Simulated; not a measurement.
```xyz
10
Lattice="3.7376 0.0000 0.0000 0.0000 3.7376 0.0000 0.0000 0.0000 11.9949" Properties=species:S:1:pos:R:3 pbc="T T T"
Ge    0.0000    0.0000    4.7672
Ge    1.8688    1.8688   10.7647
Ge    0.0000    0.0000    7.2276
Ge    1.8688    1.8688    1.2302
F     0.0000    0.0000    0.0000
F     1.8688    1.8688    5.9974
Zn    0.0000    1.8688    2.9987
Zn    1.8688    0.0000    8.9961
Zn    1.8688    0.0000    2.9987
Zn    0.0000    1.8688    8.9961
```

Space group I4/mmm; built by placing these elements on a known structure type; computed without spin polarisation.

Method: DFT, PAW plane waves, r2SCAN.

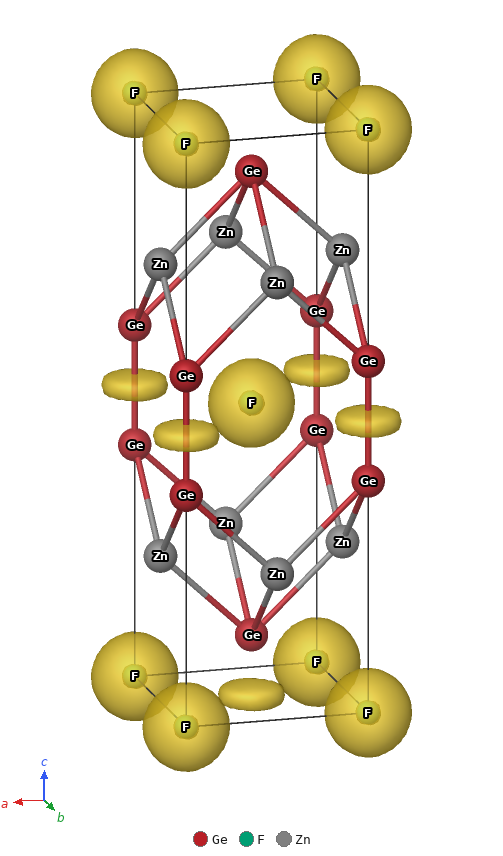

Zn2Ge2F. Isosurface of the electron localisation function at 0.65 (yellow), seen at an oblique angle. Core shells and regions of very low density are left out. Sticks mark near contacts.

Core electrons are frozen (PAW), and the valence fields are smoothed inside the atomic spheres.

Identify the bonds, lone pairs and shells in this picture.

Answer. The surface consists of two regions between bonded Ge–Ge atoms and two regions wrapped around F (the valence shell of each), counted in one cell of 10 atoms. Any copies at cell faces, edges or corners count once.

Values along some short contacts:
Ge–Ge (2.46 Å): the ELF peaks at about 0.80 between the atoms. Zn–Ge (2.57 Å): the ELF reaches about 0.55 near the midpoint.

The run behind this (5 atoms in its input) took 5.7 min on 2 threads of Arm Neoverse N1, with a peak memory of 0.65 GiB. Command: `dft run input.yaml --threads 2 --pin off --max-ram 2560MiB --backend cpu --events-out ev --progress --plain --runs-dir out`. The host was shared, and the program was a development build.
